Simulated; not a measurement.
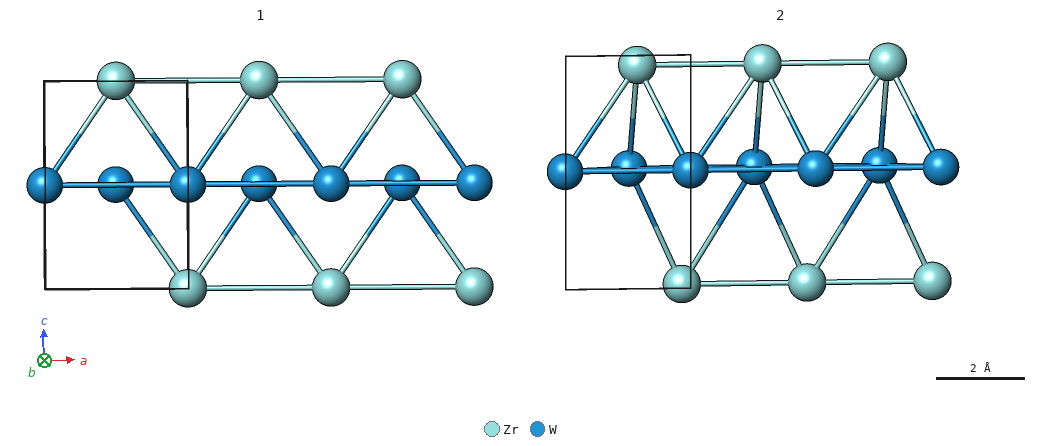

Two geometries of a crystal of ZrW (a generated structure, set up in P1) (coarse preliminary run), drawn at one scale. One is the start of a relaxation, the other its converged end. Style: ball-and-stick. Shown: the cell of the calculation, repeated 3 × 1 × 1 with one cell outlined, along the b axis.

Computed with DFT PBE, scalar-relativistic, plane waves, PAW. Settings: plane-wave cutoff 420 eV; k-point mesh 8 × 4 × 4; occupations gaussian; smearing width 0.2 eV; no spin polarisation; cell and atoms relaxed; force threshold 0.025 eV/Å; at most 60 steps.

**Which geometry has the lower energy?**

Structure 1 is the relaxed one. After 9 accepted moves (11 points after the start) the energy has fallen by 1.865 eV per cell of the calculation. Largest force component: 1.9 eV/Å at the start, 0.011 eV/Å at the end. The pressure goes from 4.75 to 0.04 GPa. The line search rejected the trial step at point 8 of the run, counted from 0. The SCF was repeated once at an unchanged geometry on a basis and grid sized afresh for the cell, which shifted the energy by 2.2 meV per cell of the calculation at most. The largest moves relative to the cell, 0.52 Å, are those of Zr and W atoms. By element the largest moves are Zr 0.52 Å, W 0.52 Å. The volume changes by −3.3 %, with a 2.868 → 3.278 Å (+14.3 %), b 5.021 → 4.758 Å (−5.2 %), c 5.339 → 4.764 Å (−10.8 %), α 90.3° → 90.0°, β 89.3° → 89.9°, γ 89.3° → 89.9°. Among the contacts that change: W–Zr 4.610 → 3.367 Å, W–Zr 4.221 → 3.365 Å, W–Zr 4.091 → 3.366 Å, W–Zr 4.031 → 3.367 Å. The space group (tolerance 0.01 Å) goes from P1 (No. 1) to Cmmm (No. 65).

Time and hardware: the PBE cell relaxation behind this (4 atoms in its input) took 2.7 min on one thread of Arm Neoverse V2, with a peak memory of 0.41 GiB. Launch command: `dft run input.yaml --threads 1 --pin off --max-ram 2048MiB --backend cpu --events-out ev --progress --plain --runs-dir out`. The host was shared, and the program was a development build.
